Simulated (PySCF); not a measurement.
NMR shielding calculation of C₄H₉NO₂Si₂

System: C₄H₉NO₂Si₂, SMILES C[SiH2]c1nocc1O[SiH3].
Method: GIAO PBE0/pcSseg-1 NMR shielding, non-relativistic, gas phase (PySCF 2.14.0).

The geometry comes from this level: GFN2-xTB. It belongs to a series of runs on one base structure; here: C replaced by Si. Figures and captions count atoms from 1; the log counts them from 0 in places.

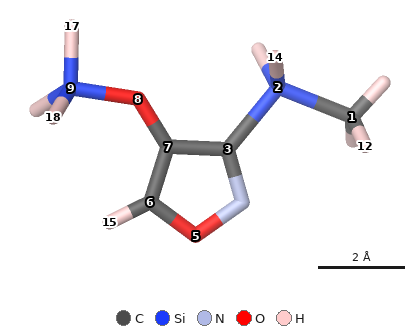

The structure (stick view, seen at a tilt; atoms are numbered from 1 in the order of the input).

## The input
```
{"job": {"kind": "nmr", "xc": "PBE0", "basis": "pcSseg-1"}, "charge": 0, "multiplicity": 1}
C      3.423894    -0.256250     0.306688
Si     1.810451     0.620752    -0.145004
C      0.390487    -0.560609     0.208631
N      0.541973    -1.767064     0.682556
O     -0.681086    -2.335390     0.814591
C     -1.614482    -1.459059     0.411968
C     -0.999266    -0.306683     0.012902
O     -1.508174     0.833975    -0.461628
Si    -3.050427     1.282389    -0.742725
H      4.284499     0.379981     0.125104
H      3.548456    -1.165017    -0.274214
H      3.431237    -0.540740     1.354472
H      1.748880     0.970596    -1.570856
H      1.592440     1.828301     0.663603
H     -2.639763    -1.763864     0.456713
H     -3.669994     0.385658    -1.720032
H     -2.791244     2.621833    -1.238849
H     -3.826643     1.237507     0.497757
```

The first line tells a small driver script what to run in PySCF; the rest is the geometry in Å.

Launched with:
```bash
OMP_NUM_THREADS=1 python <driver script> task.json out
```

## What the program printed
```
coarse grid: 16408 points
cycle   1  E = -941.1131942224  dE =  1.427e+00  |g| = 7.070e-01  |ddm| = 4.041e+00
cycle   2  E = -941.0232237780  dE =  8.997e-02  |g| = 9.935e-01  |ddm| = 1.371e+00
cycle   3  E = -941.2031796289  dE = -1.800e-01  |g| = 1.278e-01  |ddm| = 9.193e-01
cycle   4  E = -941.2058678900  dE = -2.688e-03  |g| = 4.869e-02  |ddm| = 1.320e-01
cycle   5  E = -941.2063940869  dE = -5.262e-04  |g| = 1.402e-02  |ddm| = 4.624e-02
cycle   6  E = -941.2064211060  dE = -2.702e-05  |g| = 8.794e-03  |ddm| = 1.639e-02
cycle   7  E = -941.2064369129  dE = -1.581e-05  |g| = 1.255e-03  |ddm| = 6.726e-03
cycle   8  E = -941.2064372053  dE = -2.924e-07  |g| = 4.118e-04  |ddm| = 1.237e-03
final grid: 150440 points
cycle   9  E = -941.2770965006  dE = -1.737e-05  |g| = 1.295e-02  |ddm| = 2.995e-02
cycle  10  E = -941.2770448018  dE =  5.170e-05  |g| = 2.142e-02  |ddm| = 2.129e-02
cycle  11  E = -941.2771259010  dE = -8.110e-05  |g| = 2.123e-03  |ddm| = 1.392e-02
cycle  12  E = -941.2771268296  dE = -9.285e-07  |g| = 4.837e-04  |ddm| = 1.792e-03
cycle  13  E = -941.2771268748  dE = -4.524e-08  |g| = 1.675e-04  |ddm| = 5.735e-04
cycle  14  E = -941.2771268808  dE = -6.049e-09  |g| = 4.253e-05  |ddm| = 1.610e-04
cycle  15  E = -941.2771268811  dE = -2.847e-10  |g| = 2.459e-05  |ddm| = 4.895e-05
```

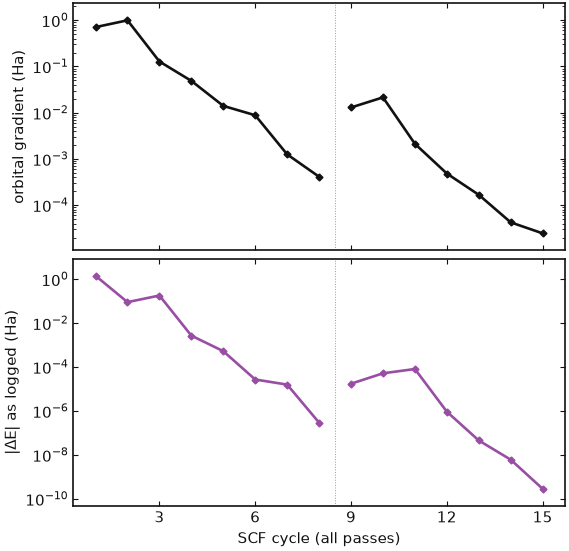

Convergence of the self-consistent field: orbital gradient and size of the energy change against the SCF cycle. The dotted line marks the change from a coarse to the final integration grid. The first 8 cycles use a coarse grid, the final grid takes over at cycle 9, and the field converges after 15 cycles in all.

```
converged SCF energy = -941.2771268811

GIAO shielding tensors (ppm)
atom      isotropic    diamagn.    paramagn.     s11        s22        s33       span
  0 C      196.553     251.929     -55.375    192.410    196.853    200.397      7.986
  1 Si     407.534     881.817    -474.283    382.402    393.056    447.144     64.742
  2 C       31.474     256.102    -224.627    -53.205     14.618    133.010    186.215
  3 N     -166.570     321.675    -488.245   -420.210   -146.708     67.209    487.419
  4 O      -64.492     398.902    -463.394   -229.857   -120.295    156.675    386.531
  5 C       41.758     257.441    -215.682    -34.115     34.948    124.442    158.557
  6 C       32.984     252.415    -219.432    -27.422     40.092     86.281    113.703
  7 O      285.980     400.633    -114.653    206.764    274.802    376.374    169.610
  8 Si     384.393     880.537    -496.144    343.051    346.287    463.841    120.789
  9 H       31.455      27.169       4.286     26.445     28.319     39.602     13.158
 10 H       30.962      29.952       1.010     26.230     28.475     38.181     11.951
 11 H       30.961      30.042       0.919     26.226     28.483     38.174     11.949
 12 H       26.879      30.323      -3.444     22.877     26.332     31.428      8.551
 13 H       26.879      30.363      -3.484     22.877     26.332     31.428      8.550
 14 H       23.383      31.694      -8.311     21.767     22.199     26.184      4.417
 15 H       26.596      29.113      -2.517     23.678     24.683     31.426      7.748
 16 H       26.592      29.454      -2.862     22.392     25.615     31.770      9.378
 17 H       26.595      29.158      -2.563     23.677     24.683     31.424      7.747
```

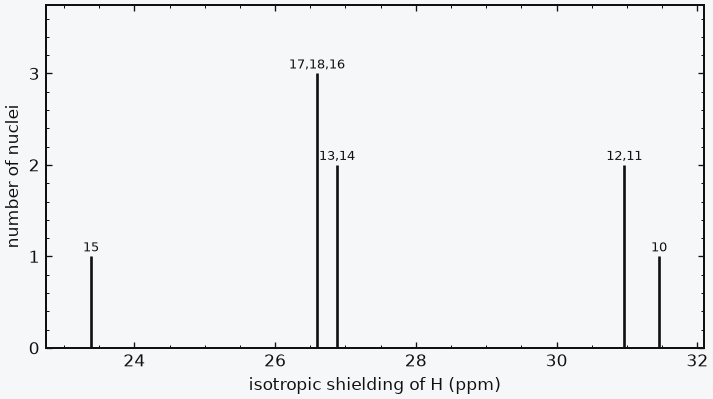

Isotropic shieldings of the hydrogen nuclei in this fixed geometry, labelled by atom number; shielding grows to the right, so chemical shift grows to the left. The least shielded is H15 (23.4 ppm), the most shielded H10 (31.5 ppm).

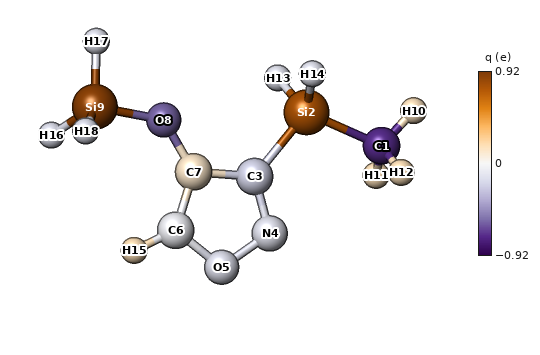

IAO charges, as the colour of each atom (ball-and-stick view, seen at a tilt; atoms are numbered from 1 in the order of the input). By element: C −0.71 to +0.13, Si +0.78 to +0.88, N −0.12, O −0.58 to −0.14 and H −0.14 to +0.18 e.

## Summary

```json
{"quantity": "outcome", "value": "converged"}
{"quantity": "total energy", "value": "−941.277127 hartree"}
{"quantity": "HOMO", "value": "−7.10 eV"}
{"quantity": "LUMO", "value": "−0.49 eV"}
{"quantity": "dipole moment", "value": "2.81 D"}
{"quantity": "isotropic shielding, C", "value": "31.5 to 196.6 ppm"}
{"quantity": "isotropic shielding, Si", "value": "384.4 to 407.5 ppm"}
{"quantity": "isotropic shielding, N", "value": "−166.6 ppm"}
{"quantity": "isotropic shielding, O", "value": "−64.5 to 286.0 ppm"}
{"quantity": "isotropic shielding, H", "value": "23.4 to 31.5 ppm"}
{"quantity": "hardware", "value": "1 CPU thread, shared host"}
{"quantity": "wall time", "value": "77 s"}
{"quantity": "peak memory", "value": "0.95 GiB"}
```

Hardware used: one thread of Arm Neoverse N1. The machine was shared with other jobs.
